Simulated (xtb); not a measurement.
Frequency calculation, with input and output: C₂HF₅

The run: frequency calculation of C₂HF₅, SMILES FC(F)C(F)(F)F. Method and program: GFN2-xTB (xtb 6.7.1 later snapshot).

The geometry was optimised with GFN2-xTB.

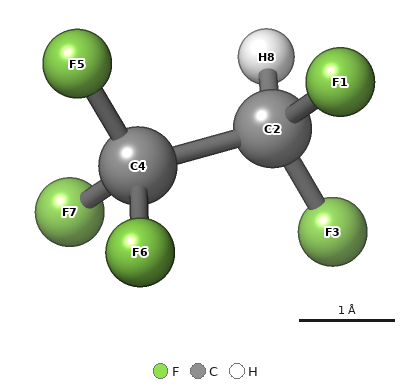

Figure 1. The structure (ball-and-stick view, seen at a tilt; atoms are numbered from 1 in the order of the input). Bond lengths as drawn: C–C 1.55 Å, C–F 1.33 to 1.34 Å and C–H 1.10 Å.

Key numbers:

| quantity | value |
| --- | --- |
| outcome | converged |
| electrons treated | 44 |
| total energy | −28.442466 hartree |
| dispersion energy | −0.003603 hartree |
| basis functions | 29 |
| HOMO | −14.04 eV |
| LUMO | −1.33 eV |
| zero-point energy | 0.034394 hartree |
| dipole moment | 2.06 D |
| wavenumbers, lowest and highest | 60 and 2912 cm⁻¹ |
| hardware | 1 thread of Arm Neoverse V2, 112 GiB of memory available, shared host |
| peak memory | 0.076 GiB |

Remarks:

Settings chosen away from the usual ones: method = gfn2-xtb; task = frequencies; x = {"hess_scc_accuracy": 10}; geo = {"prev": "A"}. These settings are looser than, or depart from, a standard set-up, so the numbers are not reference values for this system.

Input file (start.xyz):
```
8

F      1.10750100    -0.57976400     1.24458100
C      0.19329800    -0.71824200     0.27345800
F     -0.89749400    -1.28523800     0.80891100
C     -0.17056100     0.67263200    -0.30425100
F      0.91003300     1.24191700    -0.84140800
F     -0.65992200     1.49733600     0.61066200
F     -1.07777800     0.54223700    -1.27392700
H      0.59491300    -1.37087700    -0.51801500
```

File input.inp:
```
$hess
   sccacc=10
$end
```

Run as:
```bash
xtb start.xyz --chrg 0 --input input.inp --hess | tee start.out
```

Log:
```
* xtb version 6.7.1
   ID    Z sym.   atoms
    1    9 F      1, 3, 5-7
    2    6 C      2, 4
    3    1 H      8

           -------------------------------------------------
          |                Calculation Setup                |
           -------------------------------------------------

          program call               : xtb start.xyz --chrg 0 --input input.inp --hess
          coordinate file            : start.xyz
          omp threads                :                     1

           -------------------------------------------------
          |                 G F N 2 - x T B                 |
           -------------------------------------------------

      * Hamiltonian:
        H0-scaling (s, p, d)           1.850000    2.230000    2.230000
        zeta-weighting                 0.500000
      * Dispersion:
        s8                             2.700000
        a1                             0.520000
        a2                             5.000000
        s9                             5.000000
      * Repulsion:
        kExp                           1.500000    1.000000
        rExp                           1.000000
      * Coulomb:
        alpha                          2.000000
        third order                    shell-resolved
        anisotropic                    true
        a3                             3.000000
        a5                             4.000000
        cn-shift                       1.200000
        cn-exp                         4.000000
        max-rad                        5.000000

          ...................................................
          :                      SETUP                      :
          :.................................................:
          :  # basis functions                  29          :
          :  # atomic orbitals                  29          :
          :  # shells                           15          :
          :  # electrons                        44          :
          :  max. iterations                   250          :
          :  Hamiltonian                  GFN2-xTB          :
          :  restarted?                      false          :
          :  GBSA solvation                  false          :
          :  PC potential                    false          :
          :  electronic temp.          300.0000000     K    :
          :  accuracy                    1.0000000          :
          :  -> integral cutoff          0.2500000E+02      :
          :  -> integral neglect         0.1000000E-07      :
          :  -> SCF convergence          0.1000000E-05 Eh   :
          :  -> wf. convergence          0.1000000E-03 e    :
          :  Broyden damping             0.4000000          :
          :  net charge                          0          :
          :  unpaired electrons                  0          :
          ...................................................

 iter      E             dE          RMSdq      gap      omega  full diag
   1    -28.4662714 -0.284663E+02  0.537E+00   13.15       0.0  T
   2    -28.5231427 -0.568713E-01  0.271E+00   12.54       1.0  T
   3    -28.5246378 -0.149511E-02  0.134E+00   12.71       1.0  T
   4    -28.5251146 -0.476820E-03  0.111E-01   12.71       1.0  T
   5    -28.5251340 -0.194544E-04  0.546E-02   12.71       1.0  T
   6    -28.5251357 -0.166718E-05  0.993E-03   12.71       3.6  T
   7    -28.5251358 -0.920670E-07  0.259E-03   12.71      13.7  T
   8    -28.5251358 -0.310571E-07  0.370E-04   12.71      95.5  T
   9    -28.5251358 -0.113179E-09  0.118E-04   12.71     299.3  T

   *** convergence criteria satisfied after 9 iterations ***

         #    Occupation            Energy/Eh            Energy/eV
      -------------------------------------------------------------
         1        2.0000           -0.9261799             -25.2026
       ...           ...                  ...                  ...
        16        2.0000           -0.5775859             -15.7169
        17        2.0000           -0.5760263             -15.6745
        18        2.0000           -0.5750947             -15.6491
        19        2.0000           -0.5714755             -15.5506
        20        2.0000           -0.5624980             -15.3063
        21        2.0000           -0.5524244             -15.0322
        22        2.0000           -0.5161092             -14.0440 (HOMO)
        23                         -0.0489825              -1.3329 (LUMO)
        24                         -0.0368613              -1.0030
        25                         -0.0139013              -0.3783
        26                          0.0594186               1.6169
        27                          0.0844368               2.2976
       ...                                ...                  ...
        29                          0.1434373               3.9031
      -------------------------------------------------------------
                  HL-Gap            0.4671267 Eh           12.7112 eV
             Fermi-level           -0.2825458 Eh           -7.6885 eV

 SCC (total)                   0 d,  0 h,  0 min,  0.003 sec
 SCC setup                      ...        0 min,  0.000 sec (  1.973%)
 Dispersion                     ...        0 min,  0.000 sec (  0.761%)
 classical contributions        ...        0 min,  0.000 sec (  0.174%)
 integral evaluation            ...        0 min,  0.001 sec ( 16.115%)
 iterations                     ...        0 min,  0.002 sec ( 50.318%)
 molecular gradient             ...        0 min,  0.001 sec ( 27.826%)
 printout                       ...        0 min,  0.000 sec (  2.561%)

         :::::::::::::::::::::::::::::::::::::::::::::::::::::
         ::                     SUMMARY                     ::
         :::::::::::::::::::::::::::::::::::::::::::::::::::::
         :: total energy             -28.442466322269 Eh    ::
         :: gradient norm              0.000075794404 Eh/a0 ::
         :: HOMO-LUMO gap             12.711165236506 eV    ::
         ::.................................................::
         :: SCC energy               -28.525135019361 Eh    ::
         :: -> isotropic ES            0.066664435115 Eh    ::
         :: -> anisotropic ES          0.005898904226 Eh    ::
         :: -> anisotropic XC         -0.033471556222 Eh    ::
         :: -> dispersion             -0.003603374720 Eh    ::
         :: repulsion energy           0.082668697092 Eh    ::
         :: add. restraining           0.000000000000 Eh    ::
         :: total charge              -0.000000000000 e     ::
         :::::::::::::::::::::::::::::::::::::::::::::::::::::

           -------------------------------------------------
          |                Numerical Hessian                |
           -------------------------------------------------
step length          :   0.00500
SCC accuracy         :  10.00000
Hessian scale factor :   1.00000
frozen atoms in %    :   0.00000    0
RMS gradient         :   0.00008
estimated CPU  time      0.00 min

writing file <hessian>, containing the non-mass-weighted Hessian matrix in atomic units (Eₕ/Bohr²).

 projected vibrational frequencies (cm⁻¹)
eigval :       -0.00    -0.00     0.00     0.00     0.00     0.00
eigval :       60.46   172.27   213.21   335.60   380.98   462.22
eigval :      525.40   527.44   650.30   812.81  1081.46  1083.88
eigval :     1093.62  1106.24  1179.87  1247.06  1252.86  2911.62
           -------------------------------------------------
          |                Property Printout                |
           -------------------------------------------------

    * Orbital Energies and Occupations

         #    Occupation            Energy/Eh            Energy/eV
      -------------------------------------------------------------
         1        2.0000           -0.9261799             -25.2026
       ...           ...                  ...                  ...
        10        2.0000           -0.6678226             -18.1724
        11        2.0000           -0.6441191             -17.5274
        12        2.0000           -0.6387781             -17.3820
        13        2.0000           -0.5936591             -16.1543
        14        2.0000           -0.5899136             -16.0524
        15        2.0000           -0.5887015             -16.0194
        16        2.0000           -0.5775855             -15.7169
        17        2.0000           -0.5760256             -15.6745
        18        2.0000           -0.5750939             -15.6491
        19        2.0000           -0.5714755             -15.5506
        20        2.0000           -0.5624980             -15.3063
        21        2.0000           -0.5524245             -15.0322
        22        2.0000           -0.5161093             -14.0441 (HOMO)
        23                         -0.0489833              -1.3329 (LUMO)
        24                         -0.0368626              -1.0031
        25                         -0.0139021              -0.3783
        26                          0.0594176               1.6168
        27                          0.0844361               2.2976
        28                          0.1181497               3.2150
        29                          0.1434363               3.9031
      -------------------------------------------------------------
                  HL-Gap            0.4671261 Eh           12.7111 eV
             Fermi-level           -0.2825463 Eh           -7.6885 eV

     #   Z          covCN         q      C6AA      α(0)
     1   9          0.787    -0.180    11.030     3.923
     2   6          3.467     0.292    17.916     6.359
     3   9          0.787    -0.180    11.030     3.923
     4   6          3.327     0.484    17.431     6.631
     5   9          0.791    -0.179    11.023     3.922
     6   9          0.790    -0.160    10.833     3.888
     7   9          0.791    -0.179    11.024     3.922
     8   1          0.923     0.103     1.759     2.074

 Mol. C6AA /au·bohr⁶  :        682.497203
 Mol. C8AA /au·bohr⁸  :      13816.550110
 Mol. α(0) /au        :         34.642067

Wiberg/Mayer (AO) data.
largest (>0.10) Wiberg bond orders for each atom

 ---------------------------------------------------------------------------
     #   Z sym  total        # sym  WBO       # sym  WBO       # sym  WBO
 ---------------------------------------------------------------------------
     1   9      1.080 --     2      0.978
     2   6      3.877 --     3      0.978     1      0.978     8      0.939
                             4      0.909
     3   9      1.080 --     2      0.978
     4   6      3.867 --     6      0.983     5      0.964     7      0.964
                             2      0.909
     5   9      1.094 --     4      0.964
     6   9      1.116 --     4      0.983
     7   9      1.094 --     4      0.964
     8   1      0.989 --     2      0.939
 ---------------------------------------------------------------------------

Topologies differ in total number of bonds
Writing topology from bond orders to xtbtopo.mol

molecular dipole:
                 x           y           z       tot (Debye)
 q only:        0.252      -0.472      -0.394
   full:        0.306      -0.555      -0.507       2.063
molecular quadrupole (traceless):
                xx          xy          yy          xz          yz          zz
 q only:       -0.354      -1.132       0.971      -0.819       2.133      -0.617
  q+dip:       -1.701      -2.500       2.603      -1.356       2.635      -0.902
   full:       -1.203      -2.062       2.056      -1.209       2.610      -0.853

           -------------------------------------------------
          |               Frequency Printout                |
           -------------------------------------------------
 projected vibrational frequencies (cm⁻¹)
eigval :       -0.00    -0.00     0.00     0.00     0.00     0.00
eigval :       60.46   172.27   213.21   335.60   380.98   462.22
eigval :      525.40   527.44   650.30   812.81  1081.46  1083.88
Molecule has the following symmetry elements: (sigma)
It seems to be the Cs point group
eigval :     1093.62  1106.24  1179.87  1247.06  1252.86  2911.62
 reduced masses (amu)
    1:     16.55    2:     16.54    3:     16.50    4:     16.85    5:     13.18    6:     12.41
    7:     13.26    8:     18.59    9:     13.94   10:     18.28   11:     15.90   12:     15.18
   13:     10.79   14:     15.96   15:     12.50   16:      6.27   17:     10.04   18:      6.68
   19:      4.10   20:     11.40   21:      4.59   22:      1.19   23:      1.93   24:      1.07
 IR intensities (km·mol⁻¹)
    1:      0.99    2:      0.36    3:      0.05    4:      0.10    5:      0.26    6:      0.45
    7:      1.96    8:      4.95    9:      7.11   10:      0.11   11:      4.89   12:     27.41
   13:     33.31   14:      5.23   15:     55.70   16:     39.58   17:    215.49   18:      3.62
   19:    125.01   20:    497.25   21:    202.85   22:      8.04   23:      6.75   24:      8.62
 Raman intensities (Ä⁴*amu⁻¹)
    1:      0.00    2:      0.00    3:      0.00    4:      0.00    5:      0.00    6:      0.00
    7:      0.00    8:      0.00    9:      0.00   10:      0.00   11:      0.00   12:      0.00
   13:      0.00   14:      0.00   15:      0.00   16:      0.00   17:      0.00   18:      0.00
   19:      0.00   20:      0.00   21:      0.00   22:      0.00   23:      0.00   24:      0.00
 output can be read by thermo (or use thermo option).
 writing <g98.out> molden fake output.
 recommended (thermochemical) frequency scaling factor: 1.0
           -------------------------------------------------
          |             Thermodynamic Functions             |
           -------------------------------------------------

cs  symmetry found (for desy threshold:  0.10E+00) used in thermo

          ...................................................
          :                      SETUP                      :
          :.................................................:
          :  # frequencies                          18      :
          :  # imaginary freq.                       0      :
          :  linear?                             false      :
          :  only rotor calc.                    false      :
          :  symmetry                               cs      :
          :  rotational number                       1      :
          :  scaling factor                  1.0000000      :
          :  rotor cutoff                   50.0000000 cm⁻¹ :
          :  imag. cutoff                  -20.0000000 cm⁻¹ :
          :.................................................:

    mode    ω/cm⁻¹     T·S(HO)/kcal·mol⁻¹    T·S(FR)/kcal·mol⁻¹   T·S(vib)
   ------------------------------------------------------------------------
       1     60.46    -1.32439 ( 68.14%)    -0.99985 ( 31.86%)    -1.22098
       2    172.27    -0.71872 ( 99.30%)    -0.68995 (  0.70%)    -0.71851
       3    213.21    -0.60109 ( 99.70%)    -0.62681 (  0.30%)    -0.60116
   ------------------------------------------------------------------------

   temp. (K)  partition function   enthalpy   heat capacity  entropy
                                   cal/mol     cal/K/mol   cal/K/mol   J/K/mol
 298.15  VIB   23.4                 2313.571     15.456     13.679
         ROT  0.208E+06              888.727      2.981     27.319
         INT  0.488E+07             3202.298     18.437     40.999
         TR   0.402E+26             1481.212      4.968     40.262
         TOT                        4683.5108    23.4052    81.2606   339.9943

       T/K    H(0)-H(T)+PV         H(T)/Eh          T*S/Eh         G(T)/Eh
   ------------------------------------------------------------------------
    298.15    0.746365E-02    0.418578E-01    0.386095E-01    0.324831E-02
   ------------------------------------------------------------------------

         :::::::::::::::::::::::::::::::::::::::::::::::::::::
         ::                  THERMODYNAMIC                  ::
         :::::::::::::::::::::::::::::::::::::::::::::::::::::
         :: total free energy         -28.439218016608 Eh   ::
         ::.................................................::
         :: total energy              -28.442466322327 Eh   ::
         :: zero point energy           0.034394181344 Eh   ::
         :: G(RRHO) w/o ZPVE           -0.031145875625 Eh   ::
         :: G(RRHO) contrib.            0.003248305719 Eh   ::
         :::::::::::::::::::::::::::::::::::::::::::::::::::::

           -------------------------------------------------
          | TOTAL ENERGY              -28.442466322327 Eh   |
          | TOTAL ENTHALPY            -28.400608491384 Eh   |
          | TOTAL FREE ENERGY         -28.439218016608 Eh   |
          | GRADIENT NORM               0.000076196330 Eh/α |
          | HOMO-LUMO GAP              12.711147275867 eV   |
           -------------------------------------------------

------------------------------------------------------------------------
------------------------------------------------------------------------
 total:
 *  cpu-time:     0 d,  0 h,  0 min,  0.098 sec
 * ratio c/w:     1.000 speedup
 SCF:
 *  cpu-time:     0 d,  0 h,  0 min,  0.004 sec
 * ratio c/w:     1.000 speedup
 analytical hessian:
 *  cpu-time:     0 d,  0 h,  0 min,  0.088 sec
 * ratio c/w:     1.000 speedup
```

File vibspectrum:
```
$vibrational spectrum
#  mode     symmetry     wave number   IR intensity    selection rules
#                         cm**(-1)      (km*mol⁻¹)        IR
     1                      -0.00         0.00000          -
     2                      -0.00         0.00000          -
     3                       0.00         0.00000          -
     4                       0.00         0.00000          -
     5                       0.00         0.00000          -
     6                       0.00         0.00000          -
     7        a             60.46         1.96135         YES
     8        a            172.27         4.94657         YES
     9        a            213.21         7.10779         YES
    10        a            335.60         0.11195         YES
    11        a            380.98         4.88845         YES
    12        a            462.22        27.40936         YES
    13        a            525.40        33.31409         YES
    14        a            527.44         5.23455         YES
    15        a            650.30        55.69682         YES
    16        a            812.81        39.58493         YES
    17        a           1081.46       215.48587         YES
    18        a           1083.88         3.61870         YES
    19        a           1093.62       125.00779         YES
    20        a           1106.24       497.25206         YES
    21        a           1179.87       202.84643         YES
    22        a           1247.06         8.04326         YES
    23        a           1252.86         6.74825         YES
    24        a           2911.62         8.62316         YES
$end
```

Standard error:
```
normal termination of xtb
```

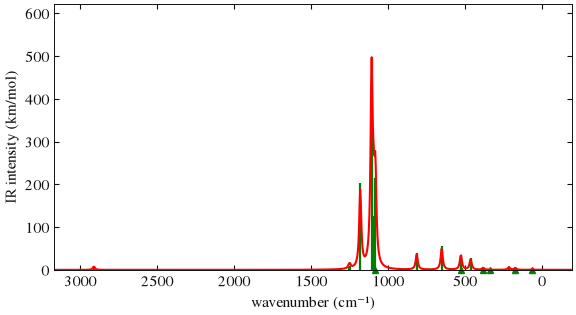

Figure 2. Harmonic infrared spectrum, unscaled: sticks (degenerate modes added up, dark ones marked on the axis) with a Lorentzian envelope of 16 cm⁻¹ full width, scaled to the tallest stick. 18 modes from 60 to 2912 cm⁻¹, none imaginary. The strongest line is at 1106 cm⁻¹ (497 km/mol).
